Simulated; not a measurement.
# Fe$_{4}$Co: single-point calculation (part 1 of 2)

- system: Fe$_{4}$Co (10 atoms in the cell)
- method: DFT, RPBE, plane waves, PAW, spin-polarised

The structure was made by a generator, so it may or may not be a known phase. Figures and captions count atoms from 1; the log counts them from 0 in places.

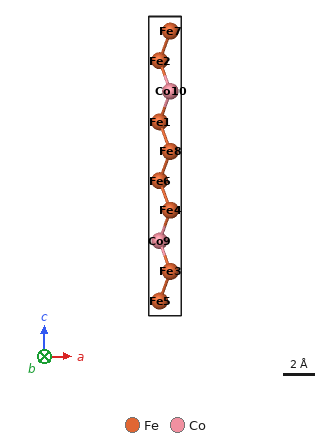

The input geometry (ball-and-stick view of the cell of the calculation, along the b axis; atoms are numbered from 1 in the order of the input). Near neighbours in the crystal (not all of them lie inside the picture): Fe has 3 Co at 2.49 Å and 9 Fe at 2.43 to 2.47 Å; Fe has 12 Fe at 2.41 to 2.47 Å; Co has 6 Co at 2.47 Å and 6 Fe at 2.49 Å.

## Input
```yaml
crystal:
  lattice:
    - [2.4694208223, 0.0, 0.0]
    - [-1.2347104111, 2.1385811647, 0.0]
    - [0.0, 0.0, 19.9124816823]
  atoms:
    - { symbol: Fe, position: [0.3333333333, 0.6666666667, 0.6477111853], spin: 1.76 }
    - { symbol: Fe, position: [0.3333333333, 0.6666666667, 0.8523029539], spin: 1.76 }
    - { symbol: Fe, position: [0.6666666667, 0.3333333333, 0.1476970461], spin: 1.76 }
    - { symbol: Fe, position: [0.6666666667, 0.3333333333, 0.3522888147], spin: 1.76 }
    - { symbol: Fe, position: [0.3333333333, 0.6666666667, 0.048898574], spin: -1.17 }
    - { symbol: Fe, position: [0.3333333333, 0.6666666667, 0.4511044317], spin: -1.17 }
    - { symbol: Fe, position: [0.6666666667, 0.3333333333, 0.951101426], spin: -1.17 }
    - { symbol: Fe, position: [0.6666666667, 0.3333333333, 0.5488955683], spin: -1.17 }
    - { symbol: Co, position: [0.3333333333, 0.6666666667, 0.2500180865], spin: 1.52 }
    - { symbol: Co, position: [0.6666666667, 0.3333333333, 0.7499819135], spin: 1.52 }
kpoints:
  mp_grid: { grid: [18, 18, 2] }
hamiltonian:
  xc: rpbe
scf:
  occupations: { method: gaussian, width: 0.1 }
  algorithm: density_mixing
  mixing: { preconditioner: kerker_dos }
output:
  forces: true
  eigenvalues: true
  stress: true
magnetization:
  spin_polarized: true
```

Run as:
```bash
dft run input.yaml --threads 1 --pin off --max-ram 2560MiB --backend cpu --events-out ev --progress --plain --runs-dir out
```

## What the program printed
```
Engine: dft, x86_64-unknown-linux-gnu
Pseudopotentials: kind: paw
Pseudopotential: Fe, paw, valence charge 16, recommended cutoff 420 eV (normal), Fe.paw
Pseudopotential: Co, paw, valence charge 17, recommended cutoff 420 eV (normal), Co.paw
Functional definition: RPBE
  parameter kappa = 0.804
  parameter beta = 0.06672455060314922
  exchange = rpbe_x(kappa = kappa, mu = beta*pi^2/3)
  correlation = pbe_c(beta = beta)
Crystal: 10 atoms, lattice volume = 105.159 Å³
Basis set: ecut = 420 eV, 1993 PW (Γ), exchange–correlation on 36×36×270 points (8 copies of the dense FFT grid, shifted against one another)
Bands: 107, of which v1, the nominal top of the filled ones, is band 81 counted from 1 (80 counted from 0)
Symmetry: 12 space group operations
Space group: P-3m1 (ITA 164), of the structure as read, at distance tolerance 4.7e-5 Å
Magnetic group: BNS 164.85 (UNI 1315), of the structure as read, at distance tolerance 4.7e-5 Å
k-points: 74 of 648
Non-local potential: Fe, projectors of the file, l = 0: 3, l = 1: 2, l = 2: 3, l = 3: 1
Non-local potential: Co, projectors of the file, l = 0: 3, l = 1: 2, l = 2: 3, l = 3: 1
PAW form: soft (Blöchl's): semilocal exchange-correlation on the pseudo side does not see the compensation charge
PAW frozen core: Fe, regenerated for the run's functional, and the local potential with it (the file was generated under x = pbe(κ = 0.804, μ = 0.2195149727645171), c = pbe(β = 0.06672455060314922))
PAW frozen core: Co, regenerated for the run's functional, and the local potential with it (the file was generated under x = pbe(κ = 0.804, μ = 0.2195149727645171), c = pbe(β = 0.06672455060314922))
PAW one-centre angular grid: Fe, 590 points (default); XC on 64 Gauss nodes
PAW one-centre angular grid: Co, 590 points (default); XC on 64 Gauss nodes
Initial density: superposition of atomic densities (chi_scale 0.1, normalization cell)
Starting moments: Σ|m| = 14.76 μB on 10 of 10 sites
Initial wavefunctions: pseudopotential atomic-orbital guess
Functional: x = rpbe, c = pbe(β = 0.06672455060314922)
spin=Collinear: DOS-adaptive Kerker preconditioning applied to the charge; magnetization (m = ρ↑ − ρ↓) channel mixes plain (no charge-response kernel on spin).
SCF iter   1: F=—  HF=-46144.656226 eV  |F-HF|=—  |Δ(HF+E_count)|=         —  Δρ=1.21e-1 (↑1.21e-1 ↓1.11e-1)  dr2=1.85e1  dr2_m=6.47e0  M=3.898 μB ∫|m|=7.337 μB  β_m=0.30  ethr=3.10e-3  ⟨swp⟩=4.5  Hψ=46601  notcnv=0  defer=422
Mixer restart at iter 1: flushing history
SCF iter   2: F=—  HF=-46139.075506 eV  |F-HF|=—  |Δ(HF+E_count)|=    5.58e0  Δρ=6.53e-2 (↑5.92e-2 ↓6.53e-2)  dr2=6.69e0  dr2_m=1.69e0  M=4.574 μB ∫|m|=8.749 μB  β_m=0.45  ethr=3.10e-3  ⟨swp⟩=3.1  Hψ=24504  notcnv=0  defer=2201
SCF iter   3: F=—  HF=-46140.392674 eV  |F-HF|=—  |Δ(HF+E_count)|=    1.32e0  Δρ=1.78e-2 (↑1.53e-2 ↓1.78e-2)  dr2=1.05e0  dr2_m=1.80e-1  M=5.166 μB ∫|m|=10.405 μB  β_m=0.66  ethr=3.10e-3  ⟨swp⟩=2.1  Hψ=18161  notcnv=0  defer=2201
SCF iter   4: F=—  HF=-46142.480801 eV  |F-HF|=—  |Δ(HF+E_count)|=    2.09e0  Δρ=2.21e-2 (↑2.21e-2 ↓1.60e-2)  dr2=8.72e-1  dr2_m=2.25e-1  M=5.312 μB ∫|m|=11.416 μB  β_m=0.83  ethr=6.49e-4  ⟨swp⟩=2.9  Hψ=26277  notcnv=0  defer=2173
SCF iter   5: F=—  HF=-46142.855393 eV  |F-HF|=—  |Δ(HF+E_count)|=   3.75e-1  Δρ=9.86e-3 (↑9.86e-3 ↓8.42e-3)  dr2=4.59e-1  dr2_m=4.94e-2  M=5.297 μB ∫|m|=11.930 μB  β_m=0.73  ethr=5.39e-4  ⟨swp⟩=2.2  Hψ=29660  notcnv=0  defer=2159
SCF iter   6: F=—  HF=-46142.838519 eV  |F-HF|=—  |Δ(HF+E_count)|=   1.69e-2  Δρ=3.95e-3 (↑2.81e-3 ↓3.95e-3)  dr2=9.69e-2  dr2_m=2.70e-3  M=5.318 μB ∫|m|=11.975 μB  β_m=0.86  ethr=2.83e-4  ⟨swp⟩=2.7  Hψ=21967  notcnv=0  defer=2174
SCF iter   7: F=—  HF=-46142.835099 eV  |F-HF|=—  |Δ(HF+E_count)|=   3.42e-3  Δρ=4.85e-3 (↑4.85e-3 ↓3.08e-3)  dr2=2.18e-2  dr2_m=6.94e-3  M=5.339 μB ∫|m|=12.111 μB  β_m=0.92  ethr=5.98e-5  ⟨swp⟩=2.0  Hψ=25038  notcnv=0  defer=2172
SCF iter   8: F=—  HF=-46142.842058 eV  |F-HF|=—  |Δ(HF+E_count)|=   6.96e-3  Δρ=1.80e-3 (↑1.80e-3 ↓9.81e-4)  dr2=6.99e-3  dr2_m=6.09e-4  M=5.339 μB ∫|m|=12.078 μB  β_m=0.96  ethr=1.34e-5  ⟨swp⟩=2.1  Hψ=21948  notcnv=0  defer=2160
SCF iter   9: F=—  HF=-46142.841857 eV  |F-HF|=—  |Δ(HF+E_count)|=   2.01e-4  Δρ=1.19e-3 (↑1.19e-3 ↓5.71e-4)  dr2=2.31e-3  dr2_m=4.08e-4  M=5.330 μB ∫|m|=12.087 μB  β_m=0.82  ethr=4.32e-6  ⟨swp⟩=2.0  Hψ=20688  notcnv=0  defer=2162
SCF iter  10: F=—  HF=-46142.841835 eV  |F-HF|=—  |Δ(HF+E_count)|=   2.23e-5  Δρ=8.65e-4 (↑8.65e-4 ↓4.79e-4)  dr2=4.12e-4  dr2_m=3.75e-4  M=5.335 μB ∫|m|=12.082 μB  β_m=0.91  ethr=1.43e-6  ⟨swp⟩=2.1  Hψ=19562  notcnv=0  defer=2162
SCF iter  11: F=—  HF=-46142.842024 eV  |F-HF|=—  |Δ(HF+E_count)|=   1.89e-4  Δρ=6.53e-4 (↑3.64e-4 ↓6.53e-4)  dr2=9.67e-4  dr2_m=3.98e-5  M=5.330 μB ∫|m|=12.063 μB  β_m=0.95  ethr=2.55e-7  ⟨swp⟩=2.0  Hψ=23894  notcnv=0  defer=2163
SCF iter  12: F=—  HF=-46142.842027 eV  |F-HF|=—  |Δ(HF+E_count)|=   2.88e-6  Δρ=3.87e-4 (↑3.87e-4 ↓2.01e-4)  dr2=2.61e-4  dr2_m=2.27e-5  M=5.338 μB ∫|m|=12.071 μB  β_m=0.84  ethr=2.55e-7  ⟨swp⟩=2.0  Hψ=24994  notcnv=0  defer=2162
SCF iter  13: F=—  HF=-46142.841987 eV  |F-HF|=—  |Δ(HF+E_count)|=   3.98e-5  Δρ=2.07e-4 (↑2.07e-4 ↓1.24e-4)  dr2=5.15e-5  dr2_m=9.22e-6  M=5.335 μB ∫|m|=12.065 μB  β_m=0.75  ethr=1.61e-7  ⟨swp⟩=2.0  Hψ=23981  notcnv=0  defer=2161
SCF iter  14: F=—  HF=-46142.841982 eV  |F-HF|=—  |Δ(HF+E_count)|=   4.81e-6  Δρ=6.02e-5 (↑5.50e-5 ↓6.02e-5)  dr2=7.42e-6  dr2_m=1.03e-6  M=5.335 μB ∫|m|=12.064 μB  β_m=0.88  ethr=3.18e-8  ⟨swp⟩=2.0  Hψ=20564  notcnv=0  defer=2160
SCF iter  15: F=—  HF=-46142.841983 eV  |F-HF|=—  |Δ(HF+E_count)|=   2.20e-7  Δρ=4.09e-5 (↑2.49e-5 ↓4.09e-5)  dr2=5.87e-6  dr2_m=1.01e-7  M=5.335 μB ∫|m|=12.063 μB  β_m=0.94  ethr=4.58e-9  ⟨swp⟩=2.2  Hψ=24417  notcnv=0  defer=2160
SCF iter  16: F=—  HF=-46142.841983 eV  |F-HF|=—  |Δ(HF+E_count)|=   5.13e-8  Δρ=1.85e-5 (↑1.03e-5 ↓1.85e-5)  dr2=1.14e-6  dr2_m=7.10e-8  M=5.335 μB ∫|m|=12.063 μB  β_m=0.97  ethr=3.62e-9  ⟨swp⟩=1.1  Hψ=16182  notcnv=0  defer=2160
SCF iter  17: F=—  HF=-46142.841983 eV  |F-HF|=—  |Δ(HF+E_count)|=   1.49e-8  Δρ=1.97e-5 (↑1.20e-5 ↓1.97e-5)  dr2=1.22e-6  dr2_m=2.85e-8  M=5.335 μB ∫|m|=12.063 μB  β_m=0.98  ethr=7.02e-10  ⟨swp⟩=2.0  Hψ=23639  notcnv=0  defer=2160
SCF iter  18: F=—  HF=-46142.841983 eV  |F-HF|=—  |Δ(HF+E_count)|=   1.38e-8  Δρ=1.14e-5 (↑1.03e-5 ↓1.14e-5)  dr2=8.48e-7  dr2_m=7.06e-9  M=5.335 μB ∫|m|=12.063 μB  β_m=0.99  ethr=7.02e-10  ⟨swp⟩=1.8  Hψ=17389  notcnv=0  defer=2160
SCF iter  19: F=—  HF=-46142.841983 eV  |F-HF|=—  |Δ(HF+E_count)|=   2.72e-8  Δρ=5.64e-6 (↑3.77e-6 ↓5.64e-6)  dr2=1.17e-7  dr2_m=1.80e-9  M=5.335 μB ∫|m|=12.062 μB  β_m=0.90  ethr=5.23e-10  ⟨swp⟩=1.0  Hψ=15836  notcnv=0  defer=2160
SCF iter  20: F=—  HF=-46142.841983 eV  |F-HF|=—  |Δ(HF+E_count)|=   8.66e-9  Δρ=2.53e-6 (↑1.68e-6 ↓2.53e-6)  dr2=2.33e-8  dr2_m=4.48e-10  M=5.335 μB ∫|m|=12.062 μB  β_m=0.95  ethr=7.25e-11  ⟨swp⟩=1.4  Hψ=17143  notcnv=0  defer=2160
SCF iter  21: F=-46142.841982 eV  HF=-46142.841983 eV  |F-HF|=8.44e-8  |Δ(HF+E_count)|=   1.91e-9  Δρ=5.73e-6 (↑3.37e-6 ↓5.73e-6)  dr2=8.81e-8  dr2_m=1.68e-9  M=5.335 μB ∫|m|=12.062 μB  ethr=1.44e-11  ⟨swp⟩=7.6  Hψ=63020  notcnv=0
SCF 1 converged in 21 iterations: F = -46142.841982 eV  dr2 = 8.81e-8
  greatest PAW one-centre occupation: 1.001 electrons in one spin orbital (limit 2), on the Co atom at site 9 (counted from 0), in its partial waves of l = 1
```

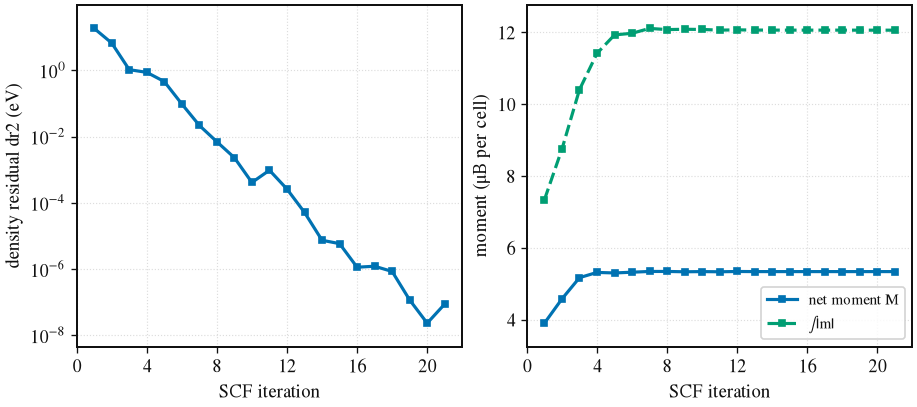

Convergence of the self-consistent field: density residual dr2 and magnetic moment against the SCF iteration. The residual falls unevenly and jumps up by a factor of two or more 2 times on the way down. The net moment goes from 3.9 to 5.3 μB per cell.

```
SCF converged after 21 iterations
Magnetization: 5.3352 μB (83.6676 up, 78.3324 down)
Absolute magnetization: 12.0645 μB (∫|ρ↑−ρ↓|, with the PAW one-centre terms)
Spin contamination: 2.3219 ħ² per cell (⟨S²⟩ above its minimum at these occupations)
Per-site moments (μB) at R_I (Å): [(1.438604504353306, 1.0023310323556447), (1.439937306512179, 1.002216998166493), (1.4399373065121803, 1.0022169981664926), (1.4386045043533053, 1.002331032355644), (-0.7530832462641838, 0.9955688873366347), (-0.7533316369514396, 0.9955290468598335), (-0.7530832462641839, 0.9955688873366347), (-0.7533316369514379, 0.9955290468598335), (1.402593571764202, 1.018636089187781), (1.4025935717642024, 1.018636089187781)]
Free energy (F): -46142.841982 eV
Harris-Foulkes:  -46142.841983 eV  (|F-HF|=8.44e-8)
Internal energy: -46142.790309 eV  (E = F + TS)
E sigma→0 (E₀):  -46142.816146 eV
Entropy (-TS):   -0.051674 eV (-5.167 meV/atom)
Fermi energy:    20.297740 eV
--- Per-component energies (eV) ---
  E_band       = -1945.789081
  E_kinetic    = 3739.749964
  E_local      = -21318.765009  (includes V_loc(G=0)·N_el)
  E_nonlocal   = 2617.495225
  E_hartree    = 8997.446967
  E_xc         = -1272.558857
  E_vxc        = -1638.234795  (∫ρ·V_xc dr)
  E_paw        = -13992.574344  (= ΣΔE_a)
  E_vpaw       = -3340.945749  (= ΣTr[D̂ρ^β])
  E_aug_tail   = 0.007680  (compensation charges beyond the density's cutoff)
  E_ewald      = -24913.114344
  E_core_change = -0.477591  (= ΣΔE_core)
  E_smearing   = -0.051674  (= −TS)
  E_closure    = 0.000000  (closes the sum)
  Σ components = -46142.841982   (vs F -46142.841982, Δ=0.00e0)
```

Run time: the run behind this (10 atoms in its input) took 1.9 min (wall time) on one thread of Intel Xeon 6975P-C (Granite Rapids), with a peak memory of 1.5 GiB. The host was shared, and the program was a development build.
